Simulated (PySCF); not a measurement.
```yaml
atoms:
  - { symbol: C, position_ang: [-0.0505, 0.8173, -0.0311] }
  - { symbol: C, position_ang: [-0.5640, -0.5919, -0.0150] }
  - { symbol: P, position_ang: [1.0978, -0.4076, -0.7977] }
  - { symbol: H, position_ang: [0.2434, 1.2706, 0.9049] }
  - { symbol: H, position_ang: [-0.5275, 1.5100, -0.7119] }
  - { symbol: H, position_ang: [-0.6258, -1.1080, 0.9327] }
  - { symbol: H, position_ang: [-1.3785, -0.8279, -0.6875] }
  - { symbol: H, position_ang: [1.8142, -0.6531, 0.3810] }
```

Geometry: GFN2-xTB.

Method: PBE0/pcSseg-1, SCF density, gas phase, non-relativistic (PySCF 2.14.0).

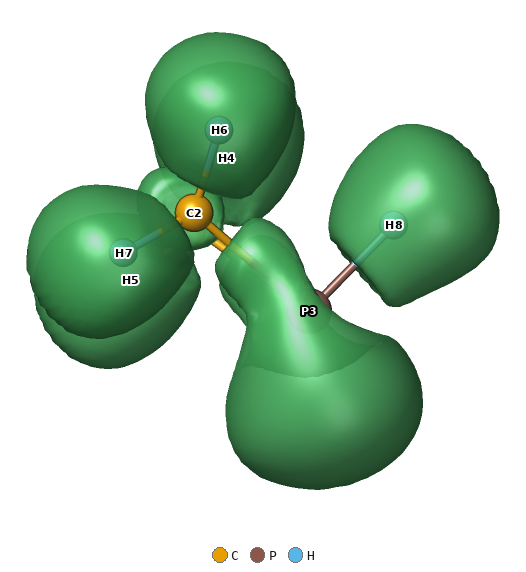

C₂H₅P (SMILES C1CP1). Isosurface of the electron localisation function at 0.75 (green), seen from one side. Core shells and regions of very low density are left out.

Where are the electrons localised?

Answer. At this value the surface marks out one region between bonded C–C atoms (shared pairs), five regions around hydrogen nuclei and one region on P in which the atom's valence shell and bonds are merged.

Values along some short contacts:
C–C (1.50 Å): the ELF peaks at about 0.90 between the atoms: localised, covalent bonding. C–P (1.85 Å): the ELF peaks at about 0.85 between the atoms (localised, covalent bonding).

The PBE0/pcSseg-1 NMR shielding run behind this (8 atoms in its input) took 22 s (wall time) on one thread (processor not recorded).
